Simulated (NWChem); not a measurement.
## C$_{2}$HF$_{2}$Si: energy and gradient calculation (part 1 of 3)

- system: C$_{2}$HF$_{2}$Si, multiplicity 2, SMILES [C]#C[SiH](F)F
- method: HF/3-21G, UHF (NWChem 7.3.0)

The geometry comes from this level: PBE0-D4/def2-TZVP.

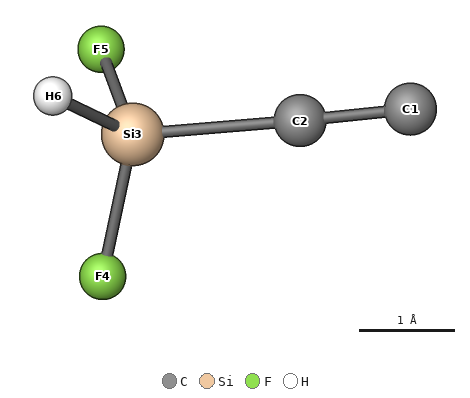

*The structure (ball-and-stick view, seen at a tilt; atoms are numbered from 1 in the order of the input).*

Bond lengths as drawn: C–C 1.21 Å, C–Si 1.81 Å, F–Si 1.58 Å and H–Si 1.47 Å.

## The input
```
start job
memory 2200 mb
geometry noautosym nocenter noautoz
  load format xyz job.xyz
end
basis "ao basis" spherical bse
  C library 3-21G
  Si library 3-21G
  F library 3-21G
  H library 3-21G
end
scf
  doublet
  uhf
  thresh 1e-08
  maxiter 80
end
task scf gradient
```

## File job.xyz
```
6

C      0.858400    -2.085100     1.052200
C      0.445300    -1.082600     0.512900
Si    -0.183000     0.459200    -0.201300
F     -1.479900     0.138200    -1.044000
F      0.904100     1.043400    -1.187100
H     -0.502800     1.463000     0.821300
```

Run on 1 thread of Intel Xeon (Sapphire Rapids), 16 GiB of memory available, shared host.

Launch command:
```bash
nwchem job.nw > job.out
```

## Output
```
Northwest Computational Chemistry Package (NWChem) 7.3.0
             --------------------------------------------------------

           Job information
           ---------------

    nwchem branch   = 7.3.0
    use scalapack   = T
    input           = job.nw
    prefix          = job.
    data base       = ./job.db
    status          = startup
    nproc           =        1

           Memory information
           ------------------

    heap     =     72089596 doubles =      550.0 Mbytes
    stack    =     72089601 doubles =      550.0 Mbytes
    global   =    144179200 doubles =     1100.0 Mbytes (distinct from heap & stack)
    total    =    288358397 doubles =     2200.0 Mbytes
    verify   = yes
    hardfail = no

           Directory information
           ---------------------

  0 permanent = .
  0 scratch   = .

                                NWChem Input Module
                                -------------------

 Scaling coordinates for geometry "geometry" by  1.889725989
 (inverse scale =  0.529177249)

                             Geometry "geometry" -> ""
                             -------------------------

 Output coordinates in angstroms (scale by  1.889725989 to convert to a.u.)

  No.       Tag          Charge          X              Y              Z
 ---- ---------------- ---------- -------------- -------------- --------------
    1 C                    6.0000     0.85840000    -2.08510000     1.05220000
    2 C                    6.0000     0.44530000    -1.08260000     0.51290000
    3 Si                  14.0000    -0.18300000     0.45920000    -0.20130000
    4 F                    9.0000    -1.47990000     0.13820000    -1.04400000
    5 F                    9.0000     0.90410000     1.04340000    -1.18710000
    6 H                    1.0000    -0.50280000     1.46300000     0.82130000

      Atomic Mass
      -----------

      C                 12.000000
      Si                27.976930
      F                 18.998400
      H                  1.007825

 Effective nuclear repulsion energy (a.u.)     202.6122404283

            Nuclear Dipole moment (a.u.)
            ----------------------------
        X                 Y               Z
 ---------------- ---------------- ----------------
    -0.8027555999    -0.9070684745   -23.9734418363

            XYZ format geometry
            -------------------
     6
 geometry
 C                     0.85840000    -2.08510000     1.05220000
 C                     0.44530000    -1.08260000     0.51290000
 Si                   -0.18300000     0.45920000    -0.20130000
 F                    -1.47990000     0.13820000    -1.04400000
 F                     0.90410000     1.04340000    -1.18710000
 H                    -0.50280000     1.46300000     0.82130000

 ==============================================================================
                                internuclear distances
 ------------------------------------------------------------------------------
       center one      |      center two      | atomic units |  angstroms
 ------------------------------------------------------------------------------
    2 C                |   1 C                |     2.28844  |     1.21099
    3 Si               |   2 C                |     3.42348  |     1.81163
    4 F                |   3 Si               |     2.98501  |     1.57960
    5 F                |   3 Si               |     2.98486  |     1.57952
    6 H                |   3 Si               |     2.77449  |     1.46820
 ------------------------------------------------------------------------------
                         number of included internuclear distances:          5
 ==============================================================================

 ==============================================================================
                                 internuclear angles
 ------------------------------------------------------------------------------
        center 1       |       center 2       |       center 3       |  degrees
 ------------------------------------------------------------------------------
    1 C                |   2 C                |   3 Si               |   176.77
    2 C                |   3 Si               |   4 F                |   108.79
    2 C                |   3 Si               |   5 F                |   108.79
    2 C                |   3 Si               |   6 H                |   112.51
    4 F                |   3 Si               |   5 F                |   107.90
    4 F                |   3 Si               |   6 H                |   109.37
    5 F                |   3 Si               |   6 H                |   109.37
 ------------------------------------------------------------------------------
                            number of included internuclear angles:          7
 ==============================================================================

                      Basis "ao basis" -> "" (spherical)
                      -----
  [basis functions not shown]

 Summary of "ao basis" -> "" (spherical)
 ------------------------------------------------------------------------------
       Tag                 Description            Shells   Functions and Types
 ---------------- ------------------------------  ------  ---------------------
 C                           3-21G                   5        9   3s2p
 Si                          3-21G                   7       13   4s3p
 F                           3-21G                   5        9   3s2p
 H                           3-21G                   2        2   2s

                                 NWChem SCF Module
                                 -----------------

  ao basis        = "ao basis"
  functions       =    51
  atoms           =     6
  alpha electrons =    23
  beta  electrons =    22
  charge          =   0.00
  wavefunction    = UHF
  input vectors   = atomic
  output vectors  = ./job.movecs
  use symmetry    = F
  symmetry adapt  = F

 Summary of "ao basis" -> "ao basis" (spherical)
 ------------------------------------------------------------------------------
       Tag                 Description            Shells   Functions and Types
 ---------------- ------------------------------  ------  ---------------------
 C                           3-21G                   5        9   3s2p
 Si                          3-21G                   7       13   4s3p
 F                           3-21G                   5        9   3s2p
 H                           3-21G                   2        2   2s

 Forming initial guess at       0.0s

      Superposition of Atomic Density Guess
      -------------------------------------

 Sum of atomic energies:        -560.47165739

      Non-variational initial energy
      ------------------------------

 Total energy =    -561.690237
 1-e energy   =   -1180.160771
 2-e energy   =     415.858293
 HOMO         =      -0.302880
 LUMO         =       0.046571

 Starting SCF solution at       0.1s

 ----------------------------------------------
         Quadratically convergent UHF

 Convergence threshold     :          1.000E-08
 Maximum no. of iterations :           80
 Integral*density screening:          1.000E-10
 ----------------------------------------------

              iter       energy          gnorm     gmax       time
             ----- ------------------- --------- --------- --------
                 1     -560.9687404681  7.69D-01  1.54D-01      0.2
                 2     -561.0549438257  4.18D-01  9.68D-02      0.3
  ga_iter_lsolve: convergence stagnant ... aborting solve

 Disabled NR: increased maxiter to  90

                 3     -561.0734655321  2.35D-01  5.18D-02      0.6
                 4     -561.0827134746  1.19D-01  2.84D-02      0.8
                 5     -561.0867178612  1.45D-01  3.15D-02      0.9
                 6     -561.0926822550  1.01D-01  3.28D-02      1.1
                 7     -561.0960076336  7.73D-02  1.68D-02      1.3
                 8     -561.0967383744  3.07D-02  6.88D-03      1.3
                 9     -561.0968701408  1.12D-02  4.44D-03      1.4
                10     -561.0969169717  9.75D-03  2.07D-03      1.6
                11     -561.0969374230  4.81D-03  1.08D-03      1.7
                12     -561.0969428017  2.31D-03  5.48D-04      1.9
                13     -561.0969440971  9.72D-04  2.90D-04      2.0
                14     -561.0969446096  9.36D-04  1.74D-04      2.2
                15     -561.0969447362  3.54D-04  1.02D-04      2.3
                16     -561.0969447792  1.20D-04  2.36D-05      2.4
                17     -561.0969447818  2.95D-05  7.23D-06      2.6
                18     -561.0969447820  7.05D-06  2.31D-06      2.7
                19     -561.0969447820  4.92D-06  1.37D-06      2.8
                20     -561.0969447820  2.38D-06  6.60D-07      2.9
                21     -561.0969447820  1.85D-06  4.19D-07      3.1
                22     -561.0969447820  9.81D-07  3.40D-07      3.2
                23     -561.0969447820  4.46D-07  9.27D-08      3.3
                24     -561.0969447820  2.09D-07  4.40D-08      3.4
                25     -561.0969447820  1.20D-07  3.05D-08      3.6
                26     -561.0969447820  4.43D-08  1.07D-08      3.7
                27     -561.0969447820  2.64D-08  6.00D-09      3.8
                28     -561.0969447820  1.61D-08  3.31D-09      4.0
                29     -561.0969447820  7.97D-09  1.93D-09      4.1

       Final UHF  results
       ------------------

         Total SCF energy =   -561.096944781987
      One electron energy =  -1180.760267947448
      Two electron energy =    417.051082737119
 Nuclear repulsion energy =    202.612240428342

                       Sz =      0.5000
                 Sz(Sz+1) =      0.7500
                      S^2 =      1.2241

        Time for solution =      4.1s

          Final alpha eigenvalues
          -----------------------

              1
    1  -68.4440
    2  -26.1630
    3  -26.1624
    4  -11.2791
    5  -11.1952
    6   -6.2357
    7   -4.3329
    8   -4.3327
    9   -4.3323
   10   -1.6057
   11   -1.5828
   12   -1.0917
   13   -0.8211
   14   -0.7124
   15   -0.6919
   16   -0.6915
   17   -0.6570
   18   -0.6418
   19   -0.6295
   20   -0.6030
   21   -0.5293
   22   -0.4839
   23   -0.4824
   24    0.1136
   25    0.1243
   26    0.2363
   27    0.2811
   28    0.2934
   29    0.3598
   30    0.3806
   31    0.4609
   32    0.5878
   33    0.6015

          Final beta eigenvalues
          ----------------------

              1
    1  -68.4433
    2  -26.1632
    3  -26.1627
    4  -11.2237
    5  -11.2135
    6   -6.2346
    7   -4.3326
    8   -4.3320
    9   -4.3302
   10   -1.6064
   11   -1.5836
   12   -1.0554
   13   -0.8166
   14   -0.7113
   15   -0.6939
   16   -0.6935
   17   -0.6421
   18   -0.6306
   19   -0.6302
   20   -0.5453
   21   -0.4584
   22   -0.4536
   23    0.0384
   24    0.1635
   25    0.1767
   26    0.2399
   27    0.2708
   28    0.2928
   29    0.3483
   30    0.3783
   31    0.4557
   32    0.5883
   33    0.6032

                    UHF Final Alpha Molecular Orbital Analysis
                    ------------------------------------------

 Vector   12  Occ=1.000000D+00  E=-1.091668D+00
              MO Center=  6.8D-01, -1.7D+00,  8.3D-01, r^2= 7.5D-01
   Bfn.  Coefficient  Atom+Function         Bfn.  Coefficient  Atom+Function
  ----- ------------  ---------------      ----- ------------  ---------------
     6      0.540186  1 C  s                  2      0.242027  1 C  s
     1     -0.197434  1 C  s                 15      0.180066  2 C  s
    11      0.177175  2 C  s                 13     -0.156225  2 C  py
    10     -0.154523  2 C  s
```

Time and hardware: the NWChem run behind this (6 atoms in its input) took 5.1 s (wall time) on one thread of Intel Xeon Platinum 8488C (Sapphire Rapids). The machine was shared with other jobs, which can slow a run.
